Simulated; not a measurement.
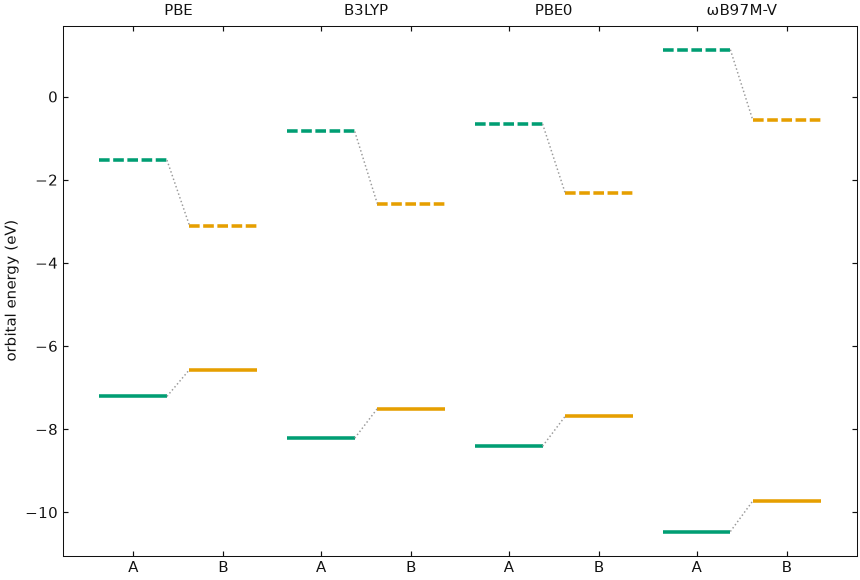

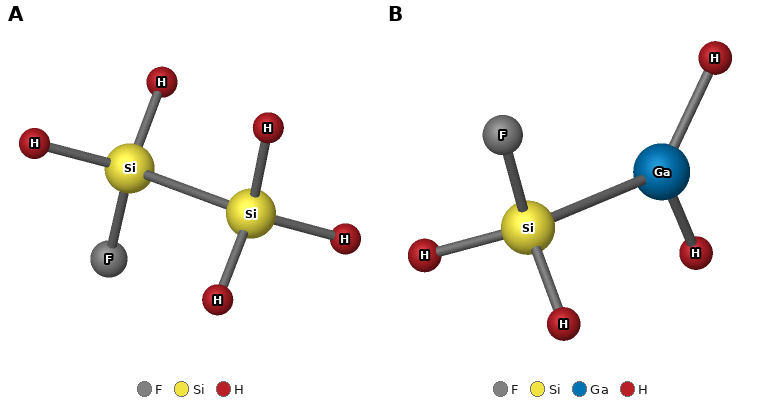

One change: A, Si₂H₅F (SMILES F[SiH2][SiH3]), becomes B, GaSiH₄F (SMILES F[SiH2][GaH2]). SiH₃ on Si is replaced by GaH₂. HOMO (solid) and LUMO (dashed) computed in def2-TZVPP at PBE0-D4/def2-TZVP geometries, both minima by their frequencies, gas phase. Empty levels above zero depend strongly on the basis.

> What does the change do to HOMO and LUMO?

PBE: the HOMO rises by 0.64 eV, the LUMO falls by 1.58 eV, and the separation goes from 5.68 to 3.46 eV. B3LYP: the HOMO rises by 0.71 eV, the LUMO falls by 1.74 eV, and the separation goes from 7.38 to 4.93 eV. PBE0: the HOMO rises by 0.72 eV, the LUMO falls by 1.66 eV, and the separation goes from 7.75 to 5.38 eV. ωB97M-V: the HOMO rises by 0.74 eV, the LUMO falls by 1.70 eV, and the separation goes from 11.59 to 9.15 eV.

> Do the functionals agree on the effect?

They agree on the direction for both levels; the HOMO shift lies between 0.64 and 0.74 eV and the LUMO shift between −1.74 and −1.58 eV, while the separations themselves differ by up to 5.9 eV between functionals.
